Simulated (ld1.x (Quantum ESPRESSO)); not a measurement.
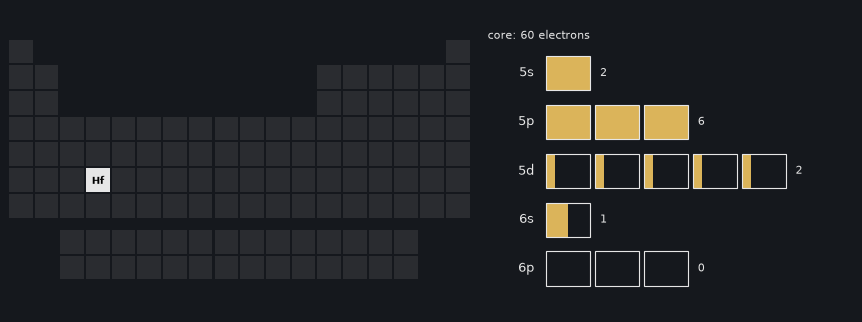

Left, the place of hafnium in the periodic table; right, the valence shells of the reference configuration: a box for each of the 2l + 1 orbitals, shaded by the share of the shell that is filled, with the electron count at the right.

**Run report: Hf, pseudopotential generation (part 1 of 2)**

- system: hafnium (Hf, Z = 72), core [Kr] 4d10 4f14, reference valence 5s2 5p6 5d2 6s1 6p0 (an ion of charge +1), valence charge 12.
- method: PAW potential, LDA (PZ), scalar-relativistic, made with ld1.x (Quantum ESPRESSO) 7.5

**The input**
```
 &input
   title='Hf', zed=72., rel=1, dft='PZ', iswitch=3,
   config='[Xe] 4f14 5d2 6s1 6p0',
   nld=3, rlderiv=2.70, eminld=-7.0, emaxld=5.0, deld=0.02
 /
 &inputp
   pseudotype=3, lpaw=.true., tm=.true., lloc=-1, rcloc=1.40,
   nlcc=.true., new_core_ps=.true.,
   which_augfun='BESSEL', rmatch_augfun=1.35,
   file_pseudopw='Hf.UPF', file_wfcaegen='ae.wfc', file_wfcncgen='nc.wfc', file_beta='beta', file_chi='chi', file_wfcusgen='us.wfc'
 /
6
5S  1  0   2.00   0.00  1.45  1.80  0.0
6S  2  0   1.00   0.00  1.45  1.80  0.0
5P  2  1   6.00   0.00  1.90  2.20  0.0
6P  3  1   0.00   0.00  1.90  2.20  0.0
5D  3  2   2.00   0.00  2.20  2.50  0.0
5D  3  2   0.00   3.60  2.20  2.50  0.0
 &test
   configts(1)='5s2 5p6 5d2 6s1 6p0'
 /
```

**Input of the test run**
```
 &input
   title='Hf', zed=72., rel=1, dft='PZ', iswitch=2,
   config='[Xe] 4f14 5d2 6s1 6p0'
 /
 &test
   file_pseudo='Hf.UPF', nconf=10,
   configts(1)='5s2 5p6 5d2 6s1 6p0',
   configts(2)='5s2 5p6 5d2 6s2 6p0',
   configts(3)='5s2 5p6 5d2 6s0 6p0',
   configts(4)='5s2 5p6 5d1 6s0 6p0',
   configts(5)='5s2 5p6 5d3 6s0 6p0',
   configts(6)='5s2 5p6 5d2 6s1.5 6p0',
   configts(7)='5s1 5p6 5d2 6s2 6p0',
   configts(8)='5s2 5p5 5d2 6s2 6p0',
   configts(9)='5s2 5p6 5d2 6s1 6p0', lsdts(9)=1,
   configts(10)='5s2 5p6 5d2 6s2 6p0', lsdts(10)=1
 /
```

Command:
```bash
ld1.x < Hf.in > Hf.out
```

**Log**
```
     Program LD1 v.7.5
     --------------------------- All-electron run ----------------------------

     Hf
     scalar relativistic calculation

     atomic number is 72.00
     dft =PZ   lsd =0 sic =0 latt =0  beta=0.20 tr2=1.0E-14
     Exchange-correlation= PZ
                           (   1   1   0   0   0   0   0)
     mesh =1271 r(mesh) =  99.31870 a.u. xmin = -7.00 dx = 0.01250
     1 Ry =  13.60569312 eV, c = 137.03599908

     n l     nl                  e(Ry)          e(Ha)          e(eV)
     1 0     1S 1( 2.00)     -4794.9985     -2397.4993    -65239.2787
     2 0     2S 1( 2.00)      -820.5482      -410.2741    -11164.1267
     2 1     2P 1( 6.00)      -720.8258      -360.4129     -9807.3342
     3 0     3S 1( 2.00)      -187.3226       -93.6613     -2548.6543
     3 1     3P 1( 6.00)      -157.5361       -78.7681     -2143.3879
     4 0     4S 1( 2.00)       -38.1026       -19.0513      -518.4123
     4 1     4P 1( 6.00)       -28.3260       -14.1630      -385.3944
     3 2     3D 1(10.00)      -122.2215       -61.1107     -1662.9082
     5 0     5S 1( 2.00)        -5.4534        -2.7267       -74.1979
     5 1     5P 1( 6.00)        -3.1412        -1.5706       -42.7385
     4 2     4D 1(10.00)       -15.6922        -7.8461      -213.5026
     4 3     4F 1(14.00)        -1.7688        -0.8844       -24.0657
     5 2     5D 1( 2.00)        -0.6971        -0.3485        -9.4840
     6 0     6S 1( 1.00)        -0.8277        -0.4139       -11.2616
     6 1     6P 1( 0.00)        -0.4794        -0.2397        -6.5224

     final scf error:  5.6E-15 reached in  33 iterations

     Etot =  -30137.806834 Ry,  -15068.903417 Ha, -410045.751188 eV

     Ekin =   33017.873559 Ry,   16508.936779 Ha,  449231.055216 eV
     Encl =  -74334.087273 Ry,  -37167.043637 Ha,-1011366.780019 eV
     Eh   =   11775.200419 Ry,    5887.600209 Ha,  160209.763356 eV
     Exc  =    -596.793538 Ry,    -298.396769 Ha,   -8119.789741 eV

     normalization and overlap integrals

     s(1S/1S) =  1.000000  <r> =   0.0190  <r2> =    0.0005  r(max) =   0.0120
     s(2S/2S) =  1.000000  <r> =   0.0804  <r2> =    0.0076  r(max) =   0.0679
     s(2P/2P) =  1.000000  <r> =   0.0717  <r2> =    0.0063  r(max) =   0.0556
     s(3S/3S) =  1.000000  <r> =   0.2088  <r2> =    0.0499  r(max) =   0.1917
     s(3P/3P) =  1.000000  <r> =   0.2087  <r2> =    0.0505  r(max) =   0.1893
     s(4S/4S) =  1.000000  <r> =   0.4685  <r2> =    0.2479  r(max) =   0.4375
     s(4P/4P) =  1.000000  <r> =   0.4979  <r2> =    0.2822  r(max) =   0.4599
     s(3D/3D) =  1.000000  <r> =   0.1890  <r2> =    0.0419  r(max) =   0.1550
     s(5S/5S) =  1.000000  <r> =   1.1344  <r2> =    1.4489  r(max) =   1.0109
     s(5P/5P) =  1.000000  <r> =   1.3420  <r2> =    2.0492  r(max) =   1.1599
     s(4D/4D) =  1.000000  <r> =   0.5354  <r2> =    0.3327  r(max) =   0.4716
     s(4F/4F) =  1.000000  <r> =   0.6770  <r2> =    0.5945  r(max) =   0.4542
     s(5D/5D) =  1.000000  <r> =   2.2685  <r2> =    6.1900  r(max) =   1.6667
     s(6S/6S) =  1.000000  <r> =   3.1732  <r2> =   11.3390  r(max) =   2.7479
     s(6P/6P) =  1.000000  <r> =   4.1387  <r2> =   19.3378  r(max) =   3.5727

     ------------------------ End of All-electron run ------------------------

     --------------------- Generating PAW atomic setup --------------------

      Generating local potential from pseudized AE potential:
      Matching radius rcloc =   1.4000

      Local pseudo, rcloc= 1.417 Estimated cut-off energy=    12.22 Ry

      Computing core charge for nlcc:

       r > 0.91 : true rho core
      Core charge pseudized with two Bessel functions
      Integrated core pseudo-charge :  26.65
      Wfc-us  5S rcutus= 1.819  Estimated cut-off energy=    16.65 Ry
      Wfc-us  6S rcutus= 1.819  Estimated cut-off energy=    33.59 Ry
      Wfc-us  5P rcutus= 2.222  Estimated cut-off energy=    17.43 Ry
      Wfc-us  6P rcutus= 2.222  Estimated cut-off energy=    32.61 Ry
      Wfc-us  5D rcutus= 2.518  Estimated cut-off energy=    18.14 Ry
      Wfc-us  5D rcutus= 2.518  Estimated cut-off energy=    17.88 Ry

     Required augmentation: BESSEL   radius:    1.350000
     Suggested rho cutoff for augmentation:  53.32 Ry

     Estimated PAW energy = -677.031759 Ryd

     The PAW screened D coefficients
    12.87291     6.89108     0.00000     0.00000     0.00000     0.00000
     6.89108     3.44820     0.00000     0.00000     0.00000     0.00000
     0.00000     0.00000     0.57774     1.95236     0.00000     0.00000
     0.00000     0.00000     1.95236     1.46757     0.00000     0.00000
     0.00000     0.00000     0.00000     0.00000     0.02532     0.03633
     0.00000     0.00000     0.00000     0.00000     0.03633     0.55603

     The PAW descreened D coefficients (US)
     2.89571     0.56118     0.00000     0.00000     0.00000     0.00000
     0.56118    -0.18323     0.00000     0.00000     0.00000     0.00000
     0.00000     0.00000     4.49573    -1.23538     0.00000     0.00000
     0.00000     0.00000    -1.23538    -2.27822     0.00000     0.00000
     0.00000     0.00000     0.00000     0.00000     2.29234     3.28703
     0.00000     0.00000     0.00000     0.00000     3.28703     2.71011

     ------------------- End of pseudopotential generation -------------------

     --------------------------- All-electron run ----------------------------

     Hf
     scalar relativistic calculation

     atomic number is 72.00
     dft = SLA  PZ   NOGX NOGC   lsd =0 sic =0 latt =0  beta=0.20 tr2=1.0E-14
     Exchange-correlation=  SLA  PZ   NOGX NOGC
                           (   1   1   0   0   0   0   0)
     mesh =1271 r(mesh) =  99.31870 a.u. xmin = -7.00 dx = 0.01250
     1 Ry =  13.60569312 eV, c = 137.03599908

     n l     nl                  e(Ry)          e(Ha)          e(eV)
     1 0     1S 1( 2.00)     -4794.9985     -2397.4993    -65239.2787
     2 0     2S 1( 2.00)      -820.5482      -410.2741    -11164.1267
     2 1     2P 1( 6.00)      -720.8258      -360.4129     -9807.3342
     3 0     3S 1( 2.00)      -187.3226       -93.6613     -2548.6543
     3 1     3P 1( 6.00)      -157.5361       -78.7681     -2143.3879
     4 0     4S 1( 2.00)       -38.1026       -19.0513      -518.4123
     4 1     4P 1( 6.00)       -28.3260       -14.1630      -385.3944
     3 2     3D 1(10.00)      -122.2215       -61.1107     -1662.9082
     5 0     5S 1( 2.00)        -5.4534        -2.7267       -74.1979
     5 1     5P 1( 6.00)        -3.1412        -1.5706       -42.7385
     4 2     4D 1(10.00)       -15.6922        -7.8461      -213.5026
     4 3     4F 1(14.00)        -1.7688        -0.8844       -24.0657
     5 2     5D 1( 2.00)        -0.6971        -0.3485        -9.4840
     6 0     6S 1( 1.00)        -0.8277        -0.4139       -11.2616
     6 1     6P 1( 0.00)        -0.4794        -0.2397        -6.5224

     final scf error:  5.6E-15 reached in  33 iterations

     Etot =  -30137.806834 Ry,  -15068.903417 Ha, -410045.751188 eV

     Ekin =   33017.873559 Ry,   16508.936779 Ha,  449231.055216 eV
     Encl =  -74334.087273 Ry,  -37167.043637 Ha,-1011366.780019 eV
     Eh   =   11775.200419 Ry,    5887.600209 Ha,  160209.763356 eV
     Exc  =    -596.793538 Ry,    -298.396769 Ha,   -8119.789741 eV

     normalization and overlap integrals

     s(1S/1S) =  1.000000  <r> =   0.0190  <r2> =    0.0005  r(max) =   0.0120
     s(2S/2S) =  1.000000  <r> =   0.0804  <r2> =    0.0076  r(max) =   0.0679
     s(2P/2P) =  1.000000  <r> =   0.0717  <r2> =    0.0063  r(max) =   0.0556
     s(3S/3S) =  1.000000  <r> =   0.2088  <r2> =    0.0499  r(max) =   0.1917
     s(3P/3P) =  1.000000  <r> =   0.2087  <r2> =    0.0505  r(max) =   0.1893
     s(4S/4S) =  1.000000  <r> =   0.4685  <r2> =    0.2479  r(max) =   0.4375
     s(4P/4P) =  1.000000  <r> =   0.4979  <r2> =    0.2822  r(max) =   0.4599
     s(3D/3D) =  1.000000  <r> =   0.1890  <r2> =    0.0419  r(max) =   0.1550
     s(5S/5S) =  1.000000  <r> =   1.1344  <r2> =    1.4489  r(max) =   1.0109
     s(5P/5P) =  1.000000  <r> =   1.3420  <r2> =    2.0492  r(max) =   1.1599
     s(4D/4D) =  1.000000  <r> =   0.5354  <r2> =    0.3327  r(max) =   0.4716
     s(4F/4F) =  1.000000  <r> =   0.6770  <r2> =    0.5945  r(max) =   0.4542
     s(5D/5D) =  1.000000  <r> =   2.2685  <r2> =    6.1900  r(max) =   1.6667
     s(6S/6S) =  1.000000  <r> =   3.1732  <r2> =   11.3390  r(max) =   2.7479
     s(6P/6P) =  1.000000  <r> =   4.1387  <r2> =   19.3378  r(max) =   3.5727

     ------------------------ End of All-electron run ------------------------

     Computing logarithmic derivative in   2.69690
     Computing logarithmic derivative in   2.69690
     Computing the partial wave expansion
     R is outside the sphere for l=    0 j= 0.00
     R is outside the sphere for l=    0 j= 0.00
     R is outside the sphere for l=    1 j= 0.00
     R is outside the sphere for l=    1 j= 0.00
     R is outside the sphere for l=    2 j= 0.00
     R is outside the sphere for l=    2 j= 0.00

     ---------------------- Testing the pseudopotential ----------------------

     Hf
     scalar relativistic calculation

     atomic number is 72.00   valence charge is 12.00
     dft = SLA  PZ   NOGX NOGC   lsd =0 sic =0 latt =0  beta=0.20 tr2=1.0E-14
     mesh =1271 r(mesh) =  99.31870 xmin = -7.00 dx = 0.01250

     n l     nl             e AE (Ry)        e PS (Ry)    De AE-PS (Ry)
     1 0     5S   1( 2.00)       -5.45345       -5.45341       -0.00003
     2 1     5P   1( 6.00)       -3.14122       -3.14119       -0.00003
     3 2     5D   1( 2.00)       -0.69706       -0.69704       -0.00001
     2 0     6S   1( 1.00)       -0.82771       -0.82770       -0.00001
     3 1     6P   1( 0.00)       -0.47939       -0.47938       -0.00001

     eps = 2.6E-15  iter =  6

     Etot =  -30137.806834 Ry,  -15068.903417 Ha, -410045.751188 eV
     Etotps =  -677.031751 Ry,    -338.515876 Ha,   -9211.486242 eV

     Ekin =     200.410805 Ry,     100.205403 Ha,    2726.727917 eV
     Encl =    -349.969648 Ry,    -174.984824 Ha,   -4761.579627 eV
     Ehrt =      69.320669 Ry,      34.660334 Ha,     943.155747 eV
     Ecxc =    -596.793578 Ry,    -298.396789 Ha,   -8119.790279 eV
     (Ecc =     -86.905551 Ry,     -43.452776 Ha,   -1182.410260 eV)

     ---------------------- End of pseudopotential test ----------------------
```

**Output of the test run (extracts)**
```
     ---------------------- Testing the pseudopotential ----------------------

     Hf
     scalar relativistic calculation

     atomic number is 72.00   valence charge is 12.00
     dft =SLA  PZ   NOGX NOGC   lsd =0 sic =0 latt =0  beta=0.20 tr2=1.0E-14
     mesh =1271 r(mesh) =  99.31870 xmin = -7.00 dx = 0.01250

     n l     nl             e AE (Ry)        e PS (Ry)    De AE-PS (Ry)
     1 0     5S   1( 2.00)       -5.45345       -5.45341       -0.00003
     2 1     5P   1( 6.00)       -3.14122       -3.14119       -0.00003
     3 2     5D   1( 2.00)       -0.69706       -0.69704       -0.00001
     2 0     6S   1( 1.00)       -0.82771       -0.82770       -0.00001
     3 1     6P   1( 0.00)       -0.47939       -0.47938       -0.00001

     eps = 2.6E-15  iter =  6

     Etot =  -30137.806834 Ry,  -15068.903417 Ha, -410045.751188 eV
     Etotps =  -677.031751 Ry,    -338.515876 Ha,   -9211.486242 eV

     Ekin =     200.410805 Ry,     100.205403 Ha,    2726.727917 eV
     Encl =    -349.969648 Ry,    -174.984824 Ha,   -4761.579628 eV
     Ehrt =      69.320669 Ry,      34.660334 Ha,     943.155747 eV
     Ecxc =    -596.793578 Ry,    -298.396789 Ha,   -8119.790279 eV
     (Ecc =     -86.905551 Ry,     -43.452776 Ha,   -1182.410260 eV)

     ---------------------- End of pseudopotential test ----------------------

     ---------------------- Testing the pseudopotential ----------------------

     Hf
     scalar relativistic calculation

     atomic number is 72.00   valence charge is 12.00
     dft =SLA  PZ   NOGX NOGC   lsd =0 sic =0 latt =0  beta=0.20 tr2=1.0E-14
     mesh =1271 r(mesh) =  99.31870 xmin = -7.00 dx = 0.01250

     n l     nl             e AE (Ry)        e PS (Ry)    De AE-PS (Ry)
     1 0     5S   1( 2.00)       -4.93676       -4.93720        0.00044
     2 1     5P   1( 6.00)       -2.62460       -2.62463        0.00004
     3 2     5D   1( 2.00)       -0.21114       -0.21099       -0.00015
     2 0     6S   1( 2.00)       -0.38723       -0.38730        0.00007
     3 1     6P   1( 0.00)       -0.10797       -0.10787       -0.00009

     eps = 7.0E-15  iter = 24

     Etot =  -30138.409397 Ry,  -15069.204699 Ha, -410053.949474 eV
     Etotps =  -677.634557 Ry,    -338.817279 Ha,   -9219.687832 eV
     dEtot_ae =      -0.602563 Ry
     dEtot_ps =      -0.602806 Ry,   Delta E=       0.000243 Ry

     Ekin =     200.894203 Ry,     100.447101 Ha,    2733.304874 eV
     Encl =    -356.574981 Ry,    -178.287491 Ha,   -4851.449773 eV
     Ehrt =      75.181911 Ry,      37.590956 Ha,    1022.902016 eV
     Ecxc =    -597.135690 Ry,    -298.567845 Ha,   -8124.444949 eV
     (Ecc =     -86.905551 Ry,     -43.452776 Ha,   -1182.410260 eV)

     ---------------------- End of pseudopotential test ----------------------

     ---------------------- Testing the pseudopotential ----------------------

     Hf
     scalar relativistic calculation

     atomic number is 72.00   valence charge is 12.00
     dft =SLA  PZ   NOGX NOGC   lsd =0 sic =0 latt =0  beta=0.20 tr2=1.0E-14
     mesh =1271 r(mesh) =  99.31870 xmin = -7.00 dx = 0.01250

     n l     nl             e AE (Ry)        e PS (Ry)    De AE-PS (Ry)
     1 0     5S   1( 2.00)       -6.05513       -6.05581        0.00068
     2 1     5P   1( 6.00)       -3.74035       -3.74125        0.00090
     3 2     5D   1( 2.00)       -1.25073       -1.25139        0.00066
     2 0     6S   1( 0.00)       -1.30828       -1.30834        0.00007
     3 1     6P   1( 0.00)       -0.89133       -0.89172        0.00039

     eps = 3.3E-15  iter = 14

     Etot =  -30136.740928 Ry,  -15068.370464 Ha, -410031.248794 eV
     Etotps =  -675.965508 Ry,    -337.982754 Ha,   -9196.979270 eV
     dEtot_ae =       1.065906 Ry
     dEtot_ps =       1.066243 Ry,   Delta E=      -0.000337 Ry

     Ekin =     199.460770 Ry,      99.730385 Ha,    2713.802029 eV
     Encl =    -342.073609 Ry,    -171.036805 Ha,   -4654.148556 eV
     Ehrt =      63.061066 Ry,      31.530533 Ha,     857.989516 eV
     Ecxc =    -596.413735 Ry,    -298.206868 Ha,   -8114.622259 eV
     (Ecc =     -86.905551 Ry,     -43.452776 Ha,   -1182.410260 eV)

     ---------------------- End of pseudopotential test ----------------------

     ---------------------- Testing the pseudopotential ----------------------

     Hf
     scalar relativistic calculation

     atomic number is 72.00   valence charge is 12.00
     dft =SLA  PZ   NOGX NOGC   lsd =0 sic =0 latt =0  beta=0.20 tr2=1.0E-14
     mesh =1271 r(mesh) =  99.31870 xmin = -7.00 dx = 0.01250

     n l     nl             e AE (Ry)        e PS (Ry)    De AE-PS (Ry)
     1 0     5S   1( 2.00)       -6.95108       -6.96401        0.01292  !
     2 1     5P   1( 6.00)       -4.61533       -4.62624        0.01091  !
     3 2     5D   1( 1.00)       -2.01572       -2.02233        0.00661  !
     2 0     6S   1( 0.00)       -1.91984       -1.92290        0.00305
     3 1     6P   1( 0.00)       -1.41460       -1.41851        0.00392

     eps = 9.3E-15  iter = 14

     Etot =  -30135.116480 Ry,  -15067.558240 Ha, -410009.147058 eV
     Etotps =  -674.337655 Ry,    -337.168827 Ha,   -9174.831189 eV
     dEtot_ae =       2.690354 Ry
     dEtot_ps =       2.694097 Ry,   Delta E=      -0.003743 Ry

     Ekin =     197.674932 Ry,      98.837466 Ha,    2689.504468 eV
     Encl =    -330.967598 Ry,    -165.483799 Ha,   -4503.043568 eV
     Ehrt =      54.584605 Ry,      27.292302 Ha,     742.661379 eV
     Ecxc =    -595.629594 Ry,    -297.814797 Ha,   -8103.953468 eV
     (Ecc =     -86.905551 Ry,     -43.452776 Ha,   -1182.410260 eV)

     ---------------------- End of pseudopotential test ----------------------

     ---------------------- Testing the pseudopotential ----------------------

     Hf
     scalar relativistic calculation

     atomic number is 72.00   valence charge is 12.00
     dft =SLA  PZ   NOGX NOGC   lsd =0 sic =0 latt =0  beta=0.20 tr2=1.0E-14
     mesh =1271 r(mesh) =  99.31870 xmin = -7.00 dx = 0.01250

     n l     nl             e AE (Ry)        e PS (Ry)    De AE-PS (Ry)
     1 0     5S   1( 2.00)       -5.30452       -5.30035       -0.00417
     2 1     5P   1( 6.00)       -3.00171       -2.99895       -0.00276
     3 2     5D   1( 3.00)       -0.60564       -0.60511       -0.00052
     2 0     6S   1( 0.00)       -0.77280       -0.77262       -0.00018
     3 1     6P   1( 0.00)       -0.44399       -0.44425        0.00025

     eps = 6.2E-15  iter = 15

     Etot =  -30137.657381 Ry,  -15068.828691 Ha, -410043.717775 eV
     Etotps =  -676.881808 Ry,    -338.440904 Ha,   -9209.446162 eV
     dEtot_ae =       0.149453 Ry
     dEtot_ps =       0.149943 Ry,   Delta E=      -0.000490 Ry

     Ekin =     200.229646 Ry,     100.114823 Ha,    2724.263123 eV
     Encl =    -350.898573 Ry,    -175.449286 Ha,   -4774.218301 eV
     Ehrt =      70.796339 Ry,      35.398170 Ha,     963.233268 eV
     Ecxc =    -597.009221 Ry,    -298.504610 Ha,   -8122.724251 eV
     (Ecc =     -86.905551 Ry,     -43.452776 Ha,   -1182.410260 eV)

     ---------------------- End of pseudopotential test ----------------------

     ---------------------- Testing the pseudopotential ----------------------

     Hf
     scalar relativistic calculation

     atomic number is 72.00   valence charge is 12.00
     dft =SLA  PZ   NOGX NOGC   lsd =0 sic =0 latt =0  beta=0.20 tr2=1.0E-14
     mesh =1271 r(mesh) =  99.31870 xmin = -7.00 dx = 0.01250

     n l     nl             e AE (Ry)        e PS (Ry)    De AE-PS (Ry)
     1 0     5S   1( 2.00)       -5.18267       -5.18276        0.00009
     2 1     5P   1( 6.00)       -2.87078       -2.87068       -0.00009
     3 2     5D   1( 2.00)       -0.44386       -0.44374       -0.00012
     2 0     6S   1( 1.50)       -0.60041       -0.60044        0.00003
     3 1     6P   1( 0.00)       -0.28578       -0.28571       -0.00007

     eps = 3.2E-15  iter = 14

     Etot =  -30138.163246 Ry,  -15069.081623 Ha, -410050.600421 eV
     Etotps =  -677.388293 Ry,    -338.694147 Ha,   -9216.337244 eV
     dEtot_ae =      -0.356412 Ry
     dEtot_ps =      -0.356542 Ry,   Delta E=       0.000130 Ry

     Ekin =     200.705942 Ry,     100.352971 Ha,    2730.743459 eV
     Encl =    -353.449575 Ry,    -176.724788 Ha,   -4808.926454 eV
     Ehrt =      72.327689 Ry,      36.163845 Ha,     984.068344 eV
     Ecxc =    -596.972350 Ry,    -298.486175 Ha,   -8122.222592 eV
     (Ecc =     -86.905551 Ry,     -43.452776 Ha,   -1182.410260 eV)

     ---------------------- End of pseudopotential test ----------------------
```

(Continued in part 2.) Outcome of the run: generated, but the overlap operator is not positive, so unusable.

The run behind this took 3.4 s of wall time on one thread (processor not recorded).
